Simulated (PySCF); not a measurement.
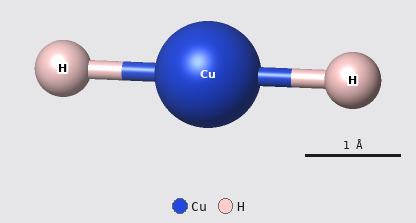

**Figure 1.** The input geometry (ball-and-stick view, seen at a tilt). Sticks mark near contacts.

Property calculation of CuH2 (charge −1)

- system: CuH2, charge −1, SMILES [H][Cu-][H]
- method: HF/ADZP, RHF (PySCF 2.14.0)

The geometry comes from this level: GFN2-xTB.

**What the program printed**
```
PySCF version 2.14.0

[INPUT] num. atoms = 3
[INPUT] num. electrons = 32
[INPUT] charge = -1
[INPUT] spin (= nelec alpha-beta = 2S) = 0
[INPUT] symmetry False subgroup None
[INPUT] Mole.unit = angstrom
[INPUT] Symbol           X                Y                Z      unit          X                Y                Z       unit  Magmom
[INPUT]  1 Cu     0.000160000000   0.000090000000   0.000010000000 AA    0.000302356180   0.000170075351   0.000018897261 Bohr   0.0
[INPUT]  2 H     -0.017570000000  -0.021680000000   1.552660000000 AA   -0.033202488009  -0.040969262381   2.934102164567 Bohr   0.0
[INPUT]  3 H      0.017410000000   0.021590000000  -1.552670000000 AA    0.032900131829   0.040799187029  -2.934121061828 Bohr   0.0

nuclear repulsion = 19.9346917895707
number of shells = 31
number of NR pGTOs = 121
number of NR cGTOs = 77
basis = adzp
ecp = {}

******** <class 'pyscf.scf.hf.RHF'> ********
method = RHF
initial guess = minao
damping factor = 0
level_shift factor = 0
DIIS = <class 'pyscf.scf.diis.CDIIS'>
diis_start_cycle = 1
diis_space = 8
diis_damp = 0
SCF conv_tol = 1e-09
SCF conv_tol_grad = None
SCF max_cycles = 50
direct_scf = True
direct_scf_tol = 1e-13
Set gradient conv threshold to 3.16228e-05
Initial guess from minao.
init E= -1636.99262651501
  HOMO = -0.243025164450388  LUMO = 0.0202408387918299  gap/eV = 7.16383
cycle= 1 E= -1639.88453727513  delta_E= -2.89  |g|= 1.28  |ddm|= 1.72
  HOMO = -0.119543284603956  LUMO = 0.115515771013388  gap/eV = 6.39628
cycle= 2 E= -1639.85119354298  delta_E= 0.0333  |g|= 1.29  |ddm|= 1.44
  HOMO = -0.108449610875625  LUMO = 0.11584472398128  gap/eV = 6.10336
cycle= 3 E= -1639.97997456028  delta_E= -0.129  |g|= 0.184  |ddm|= 0.784
  HOMO = -0.128317695354389  LUMO = 0.115573600308688  gap/eV = 6.63662
cycle= 4 E= -1639.9831690144  delta_E= -0.00319  |g|= 0.0153  |ddm|= 0.147
  HOMO = -0.131327449696539  LUMO = 0.115501382451024  gap/eV = 6.71655
cycle= 5 E= -1639.98331975794  delta_E= -0.000151  |g|= 0.00648  |ddm|= 0.0546
  HOMO = -0.132047387332798  LUMO = 0.11547000858753  gap/eV = 6.73529
cycle= 6 E= -1639.9833535901  delta_E= -3.38e-05  |g|= 0.00179  |ddm|= 0.0339
  HOMO = -0.131769924113467  LUMO = 0.115485737529818  gap/eV = 6.72817
cycle= 7 E= -1639.98335701753  delta_E= -3.43e-06  |g|= 0.000714  |ddm|= 0.011
  HOMO = -0.131799550873338  LUMO = 0.115491236834689  gap/eV = 6.72913
cycle= 8 E= -1639.98335716586  delta_E= -1.48e-07  |g|= 4.35e-05  |ddm|= 0.00301
  HOMO = -0.131797560084433  LUMO = 0.115492101463771  gap/eV = 6.72909
cycle= 9 E= -1639.98335716806  delta_E= -2.2e-09  |g|= 1.05e-05  |ddm|= 0.000648
  HOMO = -0.131796798471  LUMO = 0.115492327892322  gap/eV = 6.72908
cycle= 10 E= -1639.98335716818  delta_E= -1.23e-10  |g|= 2.92e-06  |ddm|= 0.000131
  HOMO = -0.13179749237132  LUMO = 0.115492310154424  gap/eV = 6.72910
```

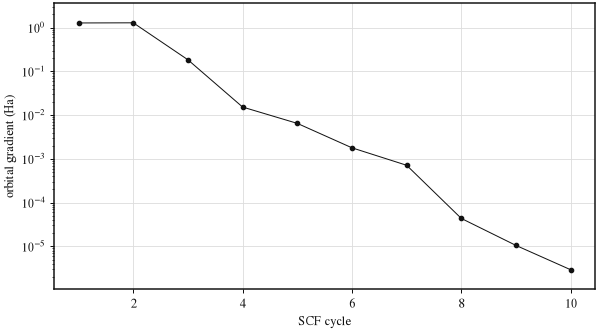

**Figure 2.** Convergence of the self-consistent field: orbital gradient against the SCF cycle. The residual falls almost steadily, with no more than small rises.

```
Extra cycle  E= -1639.98335716819  delta_E= -1.23e-11  |g|= 3.51e-06  |ddm|= 1.3e-05
converged SCF energy = -1639.98335716819
E(HF) = -1639.983357168
**** SCF Summaries ****
Total Energy =                       -1639.983357168190651
Nuclear Repulsion Energy =              19.934691789570653
One-electron Energy =                -2337.449898793978718
Two-electron Energy =                  677.531849836217361
Two-electron Coulomb Energy =          744.063049786599208
DFT Exchange-Correlation Energy =      -66.531199950381847
HOMO-LUMO gap [eV] =                     6.729098275337587
**** MO energy ****
MO #1   energy= -328.565237800926  occ= 2
MO #2   energy= -40.6172564151234  occ= 2
MO #3   energy= -35.4141263642251  occ= 2
MO #4   energy= -35.413927034588   occ= 2
MO #5   energy= -35.4139270344595  occ= 2
MO #6   energy= -4.79115635816282  occ= 2
MO #7   energy= -3.11564227959177  occ= 2
MO #8   energy= -3.11149286684369  occ= 2
MO #9   energy= -3.11149286674904  occ= 2
MO #10  energy= -0.289543250806066 occ= 2
MO #11  energy= -0.271690310294046 occ= 2
MO #12  energy= -0.271690306781853 occ= 2
MO #13  energy= -0.270337307980152 occ= 2
MO #14  energy= -0.270337307979509 occ= 2
MO #15  energy= -0.133470480448361 occ= 2
MO #16  energy= -0.13179749237132  occ= 2
MO #17  energy= 0.115492310154424  occ= 0
MO #18  energy= 0.197920525873928  occ= 0
MO #19  energy= 0.218221971681995  occ= 0
MO #20  energy= 0.277618540558685  occ= 0
MO #21  energy= 0.277618543632335  occ= 0
MO #22  energy= 0.332179784960699  occ= 0
MO #23  energy= 0.445084315611042  occ= 0
MO #24  energy= 0.445904428124003  occ= 0
MO #25  energy= 0.445904503450302  occ= 0
MO #26  energy= 0.452445481375414  occ= 0
MO #27  energy= 0.46085917115001   occ= 0
MO #28  energy= 0.460859171150175  occ= 0
MO #29  energy= 0.637709729871793  occ= 0
MO #30  energy= 0.638781738184879  occ= 0
MO #31  energy= 0.638781768443049  occ= 0
MO #32  energy= 0.719837372086911  occ= 0
MO #33  energy= 0.799591843996399  occ= 0
MO #34  energy= 0.799591846147338  occ= 0
MO #35  energy= 0.882216326799789  occ= 0
MO #36  energy= 0.963863447158956  occ= 0
MO #37  energy= 0.963863517003422  occ= 0
MO #38  energy= 1.20101543776353   occ= 0
MO #39  energy= 1.22709544104508   occ= 0
MO #40  energy= 1.41539130190335   occ= 0
MO #41  energy= 1.66643109829156   occ= 0
MO #42  energy= 1.66643109829168   occ= 0
MO #43  energy= 1.67451815302513   occ= 0
MO #44  energy= 1.67451818244681   occ= 0
MO #45  energy= 2.00373146077115   occ= 0
MO #46  energy= 2.17591006089239   occ= 0
MO #47  energy= 2.17591012338039   occ= 0
MO #48  energy= 2.40825215164047   occ= 0
MO #49  energy= 2.49623240478072   occ= 0
MO #50  energy= 2.49623247425797   occ= 0
MO #51  energy= 2.65908668879975   occ= 0
MO #52  energy= 2.65908668880029   occ= 0
MO #53  energy= 2.6633956770414    occ= 0
MO #54  energy= 2.66339567704211   occ= 0
MO #55  energy= 2.99398906441972   occ= 0
MO #56  energy= 2.99398961324523   occ= 0
MO #57  energy= 3.15047784890965   occ= 0
MO #58  energy= 3.74600275610351   occ= 0
MO #59  energy= 5.40044234544663   occ= 0
MO #60  energy= 5.40044240804494   occ= 0
MO #61  energy= 6.12496095020714   occ= 0
MO #62  energy= 8.42107164672968   occ= 0
MO #63  energy= 8.4210716467302    occ= 0
MO #64  energy= 8.42110142821573   occ= 0
MO #65  energy= 8.42110142821602   occ= 0
MO #66  energy= 8.49763393711434   occ= 0
MO #67  energy= 8.49763394281331   occ= 0
MO #68  energy= 8.64273501075979   occ= 0
MO #69  energy= 8.85443990750445   occ= 0
MO #70  energy= 26.7710719469755   occ= 0
MO #71  energy= 26.7710719995402   occ= 0
MO #72  energy= 27.3305121436274   occ= 0
MO #73  energy= 193.525194040062   occ= 0
MO #74  energy= 193.525194081749   occ= 0
MO #75  energy= 193.973302673329   occ= 0
MO #76  energy= 435.008678750165   occ= 0
MO #77  energy= 6514.03585703929   occ= 0
 ** Mulliken pop on meta-lowdin orthogonal AOs  **
 ** Mulliken pop  **
pop of  0 Cu 1s           1.99911
pop of  0 Cu 2s           1.99931
pop of  0 Cu 3s           1.99875
pop of  0 Cu 4s           0.97592
pop of  0 Cu 5s           0.00148
pop of  0 Cu 6s           0.00126
pop of  0 Cu 7s           0.00032
pop of  0 Cu 8s           0.00037
pop of  0 Cu 9s           0.00101
pop of  0 Cu 2px          1.99988
pop of  0 Cu 2py          1.99988
pop of  0 Cu 2pz          1.99988
pop of  0 Cu 3px          1.99968
pop of  0 Cu 3py          1.99968
pop of  0 Cu 3pz          1.99981
pop of  0 Cu 4px          0.00011
pop of  0 Cu 4py          0.00011
pop of  0 Cu 4pz          0.04362
pop of  0 Cu 5px          0.00019
pop of  0 Cu 5py          0.00019
pop of  0 Cu 5pz          0.00220
pop of  0 Cu 6px          0.00003
pop of  0 Cu 6py          0.00003
pop of  0 Cu 6pz          0.00632
pop of  0 Cu 7px          0.00000
pop of  0 Cu 7py          0.00000
pop of  0 Cu 7pz          0.00076
pop of  0 Cu 8px          0.00009
pop of  0 Cu 8py          0.00009
pop of  0 Cu 8pz          0.00041
pop of  0 Cu 3dxy         1.99982
pop of  0 Cu 3dyz         1.99924
pop of  0 Cu 3dz^2        1.87832
pop of  0 Cu 3dxz         1.99927
pop of  0 Cu 3dx2-y2      1.99982
pop of  0 Cu 4dxy         0.00017
pop of  0 Cu 4dyz         0.00033
pop of  0 Cu 4dz^2        0.00171
pop of  0 Cu 4dxz         0.00033
pop of  0 Cu 4dx2-y2      0.00017
pop of  0 Cu 5dxy         0.00000
pop of  0 Cu 5dyz         0.00007
pop of  0 Cu 5dz^2        0.00367
pop of  0 Cu 5dxz         0.00006
pop of  0 Cu 5dx2-y2      0.00000
pop of  0 Cu 4f-3         0.00000
pop of  0 Cu 4f-2         0.00000
pop of  0 Cu 4f-1         0.00000
pop of  0 Cu 4f+0         0.00023
pop of  0 Cu 4f+1         0.00000
pop of  0 Cu 4f+2         0.00000
pop of  0 Cu 4f+3         0.00000
pop of  0 Cu 5f-3         0.00000
pop of  0 Cu 5f-2         0.00000
pop of  0 Cu 5f-1         0.00000
pop of  0 Cu 5f+0         0.00165
pop of  0 Cu 5f+1         0.00000
pop of  0 Cu 5f+2         0.00000
pop of  0 Cu 5f+3         0.00000
pop of  1 H 1s            1.49536
pop of  1 H 2s            0.03634
pop of  1 H 3s            0.00603
pop of  1 H 2px           0.00015
pop of  1 H 2py           0.00015
pop of  1 H 2pz           0.00229
pop of  1 H 3px           0.00001
pop of  1 H 3py           0.00001
pop of  1 H 3pz           0.00196
pop of  2 H 1s            1.49536
pop of  2 H 2s            0.03634
pop of  2 H 3s            0.00603
pop of  2 H 2px           0.00015
pop of  2 H 2py           0.00015
pop of  2 H 2pz           0.00229
pop of  2 H 3px           0.00001
pop of  2 H 3py           0.00001
pop of  2 H 3pz           0.00196
 ** Mulliken atomic charges  **
charge of    0Cu =      0.08460
charge of    1H =     -0.54230
charge of    2H =     -0.54230

WARN: System has nonzero charge -1; the dipole moment is origin-dependent.
Location of origin: [0. 0. 0.]

Dipole moment(X, Y, Z, Debye):  0.00044,  0.00025,  0.00004
Traceless quadrupole moment (Debye*A):

IAO charges [ 0.1931 -0.5966 -0.5966]
```

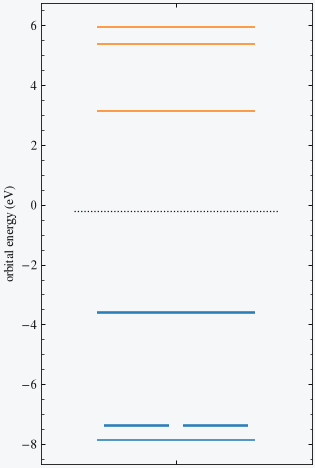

**Figure 3.** Orbital energies near the frontier; the dotted line parts filled from empty levels, and levels within 0.02 eV of each other stand side by side. Highest filled −3.59 eV, lowest empty 3.14 eV, 6.73 eV apart.

This output came from the following input.

**Input (run.py)**
```python
# [CuH2]-
import numpy
from pyscf import gto, scf, lo

mol = gto.M(
    atom='''
Cu     0.000160     0.000090     0.000010
H     -0.017570    -0.021680     1.552660
H      0.017410     0.021590    -1.552670
''',
    charge=-1,
    max_memory=1860,
    spin=0,
    verbose=4,
    basis='adzp',
)

mf = mol.RHF()
mf.kernel()

e_final = mf.e_tot
print('E(%s) = %.9f' % ('HF', e_final))
mf.analyze()
quad = mf.quad_moment()
occ = mf.mo_coeff[:, mf.mo_occ > 0]
iaos = lo.vec_lowdin(lo.iao.iao(mol, occ), mf.get_ovlp())
c = iaos.T @ mf.get_ovlp() @ occ
pop_iao, q_iao = scf.hf.mulliken_pop(lo.iao.reference_mol(mol), (c * mf.mo_occ[mf.mo_occ > 0]) @ c.T, numpy.eye(c.shape[0]), verbose=0)
print('IAO charges', numpy.round(q_iao, 4))
```

Run as:
```bash
OMP_NUM_THREADS=1 python run.py
```

**Results in brief**

| quantity | value |
| --- | --- |
| outcome | converged |
| total energy | −1639.983357 hartree |
| basis functions | 77 |
| HOMO | −3.59 eV |
| LUMO | 3.14 eV |
| hardware | 1 thread of Arm Neoverse V2, 24 GiB of memory available, shared host |
| wall time | 1 s |
| peak memory | 0.15 GiB |

**Notes**

Also noted for this run: dipole of an ion depends on the origin.
